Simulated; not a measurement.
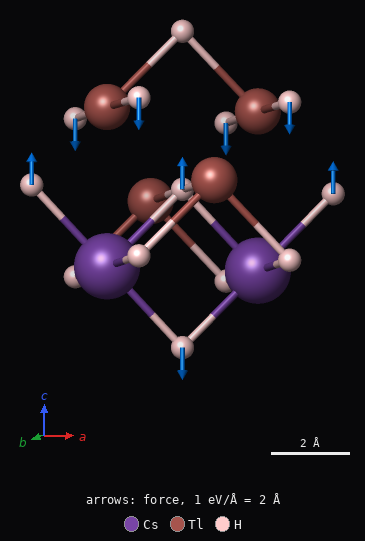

Starting geometry of solid CsTl2H3 (built on the NaPr2Se3-71 type type) with the computed forces as blue arrows. The picture is a ball-and-stick view of the atoms within 4.2 Å of the atom that moves most (axes of the conventional cell (2 times the calculation's cell)), seen from a free direction. Lengths and directions refer to the drawn axes.

All numbers below come from DFT, PBEsol, plane waves, PAW.

Input file:
```yaml
crystal:
  lattice:
    - [-2.02866066, 2.87268335, 6.14690806]
    - [2.02866066, -2.87268335, 6.14690806]
    - [2.02866066, 2.87268335, -6.14690806]
  atoms:
    - { symbol: Cs, position: [0.0, 0.0, 0.0] }
    - { symbol: Tl, position: [0.66414426, 0.66414426, 0.0] }
    - { symbol: Tl, position: [0.33585574, 0.33585574, 0.0] }
    - { symbol: H, position: [0.5, 0.0, 0.5] }
    - { symbol: H, position: [0.16675615, 0.66675615, 0.5] }
    - { symbol: H, position: [0.83324385, 0.33324385, 0.5] }
kpoints:
  mp_grid: { grid: [6, 6, 6] }
hamiltonian:
  xc: pbesol
scf:
  occupations: { method: fermi_dirac, width: 0.03 }
relax:
  f_tol: 0.01
  cell: {}
  max_steps: 120
```

Launched with:
```bash
dft run input.yaml --threads 2 --pin off --max-ram 20275MiB --backend cpu --events-out ev --progress --plain --runs-dir out
```

> Is this structure relaxed? If not, where do the atoms go?

It isn't relaxed: the largest force vector, on H atoms, is 0.42 eV/Å. The atoms end up moving mostly along the starting forces (cosine between the two patterns 1.00). Over 6 accepted moves (8 points after the start) the energy falls by 60.0 meV per atom. Largest force component: 0.42 eV/Å at the start, 0.0021 eV/Å at the end. The pressure goes from −1.53 to 0.01 GPa. The SCF was repeated twice at an unchanged geometry on a basis and grid sized afresh for the cell, which shifted the energy by 0.7 meV per atom at most. The largest moves relative to the cell, 0.46 Å, are those of H5 and H6. H5 goes along +c. Largest moves by element: H 0.46 Å, Tl 0.02 Å. Cs stays in place. The drawn cell changes as follows: a 4.057 → 3.924 Å (−3.3 %), b 5.745 → 5.517 Å (−4.0 %), c 12.294 → 11.330 Å (−7.8 %); the volume changes by −14.4 %. Near-neighbour distances that change, for instance: Tl2–H6 2.905 → 2.452 Å, Cs1–H5 2.884 → 3.061 Å, Tl2–H4 2.861 → 2.693 Å, Cs1–H4 2.873 → 2.758 Å. Bond angles that change, for instance: H5–Cs1–H5 89.4° → 79.7°, Cs1–H5–Cs1 89.4° → 79.7°, H5–Cs1–H6 90.6° → 100.3°. The space group stays Immm (No. 71). Cost: 23 s on 2 threads of AMD EPYC 7R13 Processor (Zen 3), with other jobs on the host, peak memory 0.7 GiB.
